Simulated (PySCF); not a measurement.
**Run report: C4H6F2, NMR shielding calculation**

System: C4H6F2.
Method: GIAO PBE0/pcSseg-1 NMR shielding, non-relativistic, IEF-PCM water (PySCF 2.14.0).

The geometry comes from this level: PBE0-D3(BJ)/def2-SVP. Figures and captions count atoms from 1; the log counts them from 0 in places.

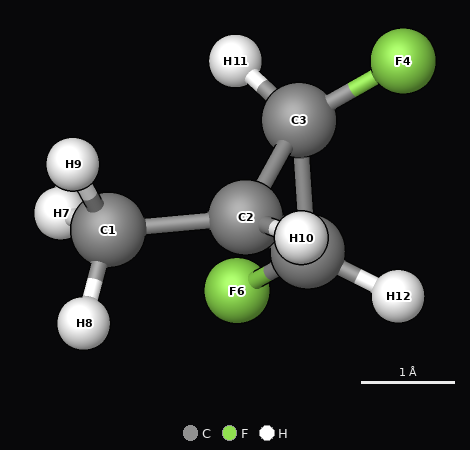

Fig. 1: The input geometry (ball-and-stick view, seen at a tilt; atoms are numbered from 1 in the order of the input). Bond lengths as drawn: C–C 1.48 to 1.50 Å, C–F 1.35 to 1.36 Å and C–H 1.10 Å.

**Input file**
```
{"job": {"xc": "PBE0", "basis": "pcSseg-1", "solvent": "water", "kind": "nmr", "pop": false}, "charge": 0, "multiplicity": 1}
C     -1.360681    -0.576413    -0.239086
C     -0.217636     0.063339     0.500641
C      0.696010     1.029312    -0.191629
F      1.147038     2.112815     0.485393
C      1.206510    -0.309670     0.191645
F      1.440488    -1.210524    -0.794299
H     -1.076772    -0.819608    -1.272740
H     -1.664006    -1.516177     0.246149
H     -2.235360     0.090255    -0.269116
H     -0.389977     0.288632     1.559513
H      0.530291     1.224438    -1.257737
H      1.925294    -0.377086     1.015238
```

The first line tells a small driver script what to run in PySCF; the rest is the geometry in Å.

Run as:
```bash
OMP_NUM_THREADS=1 python <driver script> task.json out
```

**The program's output**
```
coarse grid: 10240 points
cycle   1  E = -355.1672576610  dE =  8.103e-01  |g| = 5.791e-01  |ddm| = 2.963e+00
cycle   2  E = -355.1318945222  dE =  3.536e-02  |g| = 7.711e-01  |ddm| = 8.074e-01
cycle   3  E = -355.2222162736  dE = -9.032e-02  |g| = 5.788e-02  |ddm| = 4.937e-01
cycle   4  E = -355.2227444763  dE = -5.282e-04  |g| = 2.628e-02  |ddm| = 5.708e-02
cycle   5  E = -355.2229039019  dE = -1.594e-04  |g| = 4.956e-03  |ddm| = 2.462e-02
cycle   6  E = -355.2229089065  dE = -5.005e-06  |g| = 1.772e-03  |ddm| = 4.889e-03
final grid: 100272 points
cycle   7  E = -355.2708031954  dE = -3.330e-05  |g| = 7.479e-03  |ddm| = 2.532e-02
cycle   8  E = -355.2707944620  dE =  8.733e-06  |g| = 1.038e-02  |ddm| = 1.347e-02
cycle   9  E = -355.2708153993  dE = -2.094e-05  |g| = 7.989e-04  |ddm| = 7.370e-03
cycle  10  E = -355.2708155091  dE = -1.098e-07  |g| = 1.865e-04  |ddm| = 6.396e-04
cycle  11  E = -355.2708155148  dE = -5.704e-09  |g| = 5.040e-05  |ddm| = 1.437e-04
cycle  12  E = -355.2708155154  dE = -5.568e-10  |g| = 1.376e-05  |ddm| = 5.049e-05
```

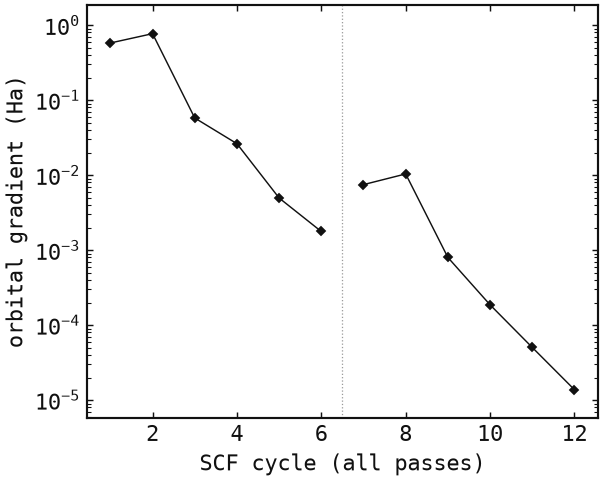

Fig. 2: Convergence of the self-consistent field: orbital gradient against the SCF cycle. The dotted line marks the change from a coarse to the final integration grid. The first 6 cycles use a coarse grid, the final grid takes over at cycle 7, and the field converges after 12 cycles in all.

```
converged SCF energy = -355.2708155154

GIAO shielding tensors (ppm)
atom      isotropic    diamagn.    paramagn.     s11        s22        s33       span
  0 C      175.957     244.793     -68.836    162.356    176.700    188.816     26.459
  1 C      162.197     252.233     -90.036    138.989    147.332    200.270     61.281
  2 C      107.966     248.856    -140.890     58.500     77.596    187.803    129.303
  3 F      414.102     470.732     -56.630    380.226    414.210    447.871     67.645
  4 C      109.025     246.520    -137.495     60.823     80.147    186.106    125.283
  5 F      434.764     472.839     -38.075    413.842    424.512    465.937     52.096
  6 H       30.539      29.166       1.373     25.673     29.444     36.500     10.827
  7 H       29.998      28.073       1.925     24.963     27.190     37.841     12.878
  8 H       29.598      28.075       1.523     24.803     27.246     36.746     11.943
  9 H       29.863      30.466      -0.604     23.995     27.878     37.715     13.720
 10 H       26.916      29.725      -2.809     22.059     28.456     30.234      8.174
 11 H       26.469      29.164      -2.694     21.589     26.777     31.042      9.453
```

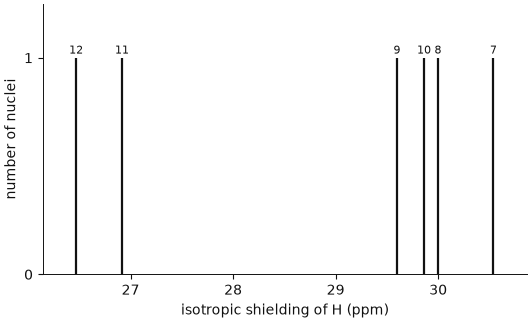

Fig. 3: Isotropic shieldings of the hydrogen nuclei in this fixed geometry, labelled by atom number; shielding grows to the right, so chemical shift grows to the left. The least shielded is H12 (26.5 ppm), the most shielded H7 (30.5 ppm).

**Results in brief**

```csv
quantity,value
outcome,converged
total energy,−355.270816 hartree
HOMO,−7.94 eV
LUMO,1.53 eV
dipole moment,1.57 D
"isotropic shielding, C",108.0 to 176.0 ppm
"isotropic shielding, F",414.1 to 434.8 ppm
"isotropic shielding, H",26.5 to 30.5 ppm
hardware,"1 CPU thread, shared host"
wall time,12 s
peak memory,0.74 GiB
```

Hardware used: one thread of Intel Xeon at 2.7 GHz. The machine was shared with other jobs.
